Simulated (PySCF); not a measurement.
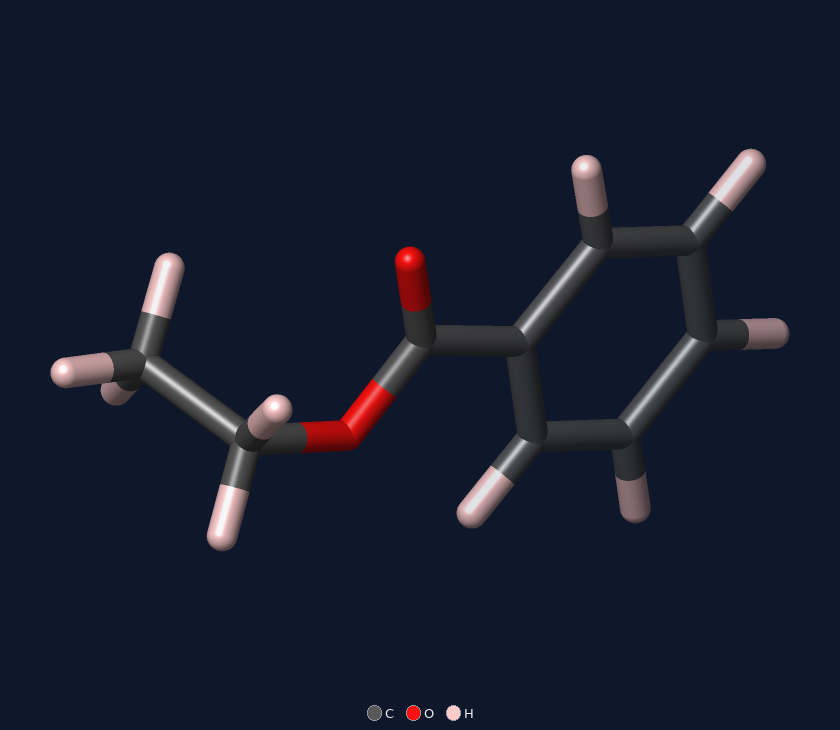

A stick model of a molecule. Every bond is drawn as one stick, whatever its order.

The geometry was computed by an optimisation with GFN2-xTB. No frequency run is at hand to confirm it as a minimum.

**Give the formula.**

C₉H₁₀O₂, 21 atoms: 9 carbon, 10 hydrogen and 2 oxygen.

**Name some functional groups or characteristic bonds that it holds.**

Among them: ester.

**Describe its rings.**

Independent rings (smallest set): 1 of 6 members, 1 of them aromatic.

**Give the symmetry (Schoenflies symbol).**

C1.

**Count the bonded pairs by element.**

10 C–H, 8 C–C, 3 C–O.

Run time: the PBE0/pcSseg-1 NMR shielding run behind this (21 atoms in its input) took 48 s (wall time) on one thread (processor not recorded).
